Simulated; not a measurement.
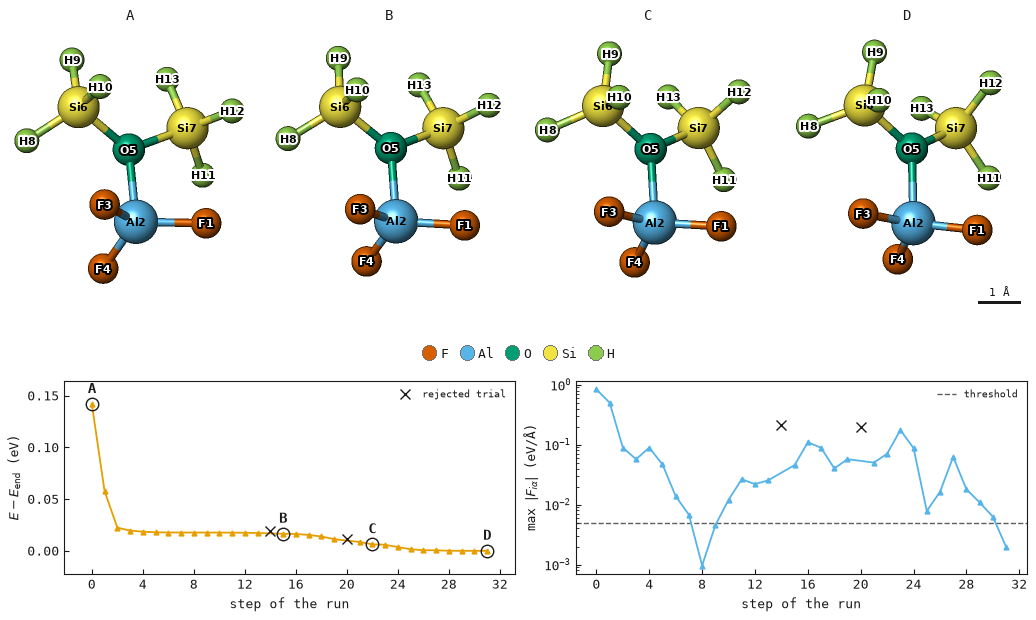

Frames of a relaxation of AlSi$_{2}$H$_{6}$OF$_{3}$, marked on the history of the run. The picture is a ball-and-stick view, seen at a tilt.

The start comes from PBE-D4/def2-SVP.

These are results of RKS PBE0-D4/def2-TZVP, not measurements.

Input
```yaml
crystal:
  periodic: [false, false, false]
  atoms:
    - {symbol: F, position_ang: [-1.321984, -2.110437, -0.421988]}
    - {symbol: Al, position_ang: [-1.498262, -0.496291, -0.898285]}
    - {symbol: F, position_ang: [-2.469352, 0.520211, 0.044579]}
    - {symbol: F, position_ang: [-1.501698, -0.208038, -2.547679]}
    - {symbol: O, position_ang: [0.167416, 0.102025, -0.152128]}
    - {symbol: Si, position_ang: [0.073289, 1.649538, 0.675591]}
    - {symbol: Si, position_ang: [1.332402, -1.184149, 0.125760]}
    - {symbol: H, position_ang: [-0.609513, 2.593189, -0.255104]}
    - {symbol: H, position_ang: [1.510266, 2.031054, 0.881836]}
    - {symbol: H, position_ang: [-0.611876, 1.469018, 1.990357]}
    - {symbol: H, position_ang: [1.388978, -1.983792, -1.131664]}
    - {symbol: H, position_ang: [0.938038, -1.961411, 1.338949]}
    - {symbol: H, position_ang: [2.622696, -0.455618, 0.364576]}
basis:
  gaussian: {orbitals: def2-TZVP}
hamiltonian: {xc: pbe0, dispersion: d4}
relax: {f_tol: 0.005, max_steps: 150}
```

Run as
```bash
dft run in.yaml --threads 4 --pin off --events-out ev --progress --plain --max-ram 11315MiB
```

Describe the path.

Answer. The atom that moves furthest after the best rigid fit is H13 (1.01 Å). Largest moves by element: H 1.01 Å, F 0.66 Å, Si 0.28 Å, O 0.23 Å, Al 0.03 Å. Among the contacts that change: O5–Si7 1.757 → 1.706 Å, O5–Si6 1.757 → 1.715 Å, F1–Al2 1.692 → 1.650 Å, Al2–F3 1.693 → 1.663 Å. Bond angles that change, for instance: F1–Al2–O5 95.6° → 103.1°, F4–Al2–O5 109.3° → 103.1°, Al2–O5–Si7 114.1° → 120.0°. Among other motions, groups turn about O5–Si7 by about 35°, Al2–O5 by about 30°, O5–Si6 by about 25°. The energy falls by 0.142 eV in 29 accepted moves (31 points after the start). The largest force component goes from 0.83 to 0.002 eV/Å. The line search rejected the trial steps at points 14, 20 of the run, counted from 0. The forces were under the threshold at step 8 (counted from 0), but the run went on from there. From step 0 to 15: F and H atoms move most (0.25 Å), energy −0.125 eV. From step 15 to 22: H13 moves most (0.45 Å), energy −0.010 eV. From step 22 to 31: H12 moves most (0.34 Å), energy −0.006 eV.

```csv
step,"E − E(0), eV","largest force component, eV/Å",note
0,0.0000,0.8348,
1,-0.0842,0.5008,
2,-0.1194,0.0893,
3,-0.1223,0.0571,
4,-0.1233,0.0891,
5,-0.1239,0.0468,
6,-0.1241,0.0138,
7,-0.1241,0.0068,
8,-0.1242,0.0010,
9,-0.1242,0.0045,
10,-0.1242,0.0120,
11,-0.1242,0.0265,
12,-0.1243,0.0219,
13,-0.1246,0.0254,
14,-0.1226,0.2134,rejected
16,-0.1255,0.1095,
17,-0.1265,0.0888,
18,-0.1279,0.0401,
19,-0.1305,0.0572,
20,-0.1300,0.1958,rejected
21,-0.1333,0.0502,
22,-0.1356,0.0705,
23,-0.1359,0.1748,
24,-0.1382,0.0877,
25,-0.1403,0.0078,
27,-0.1413,0.0625,
28,-0.1418,0.0180,
29,-0.1418,0.0109,
30,-0.1418,0.0063,
31,-0.1418,0.0020,
```

The PBE0-D4/def2-TZVP relaxation behind this (13 atoms in its input) took 3.7 min of wall time on 4 threads of Arm Neoverse V2. The host was shared, so the time is rough. The program was a development build.
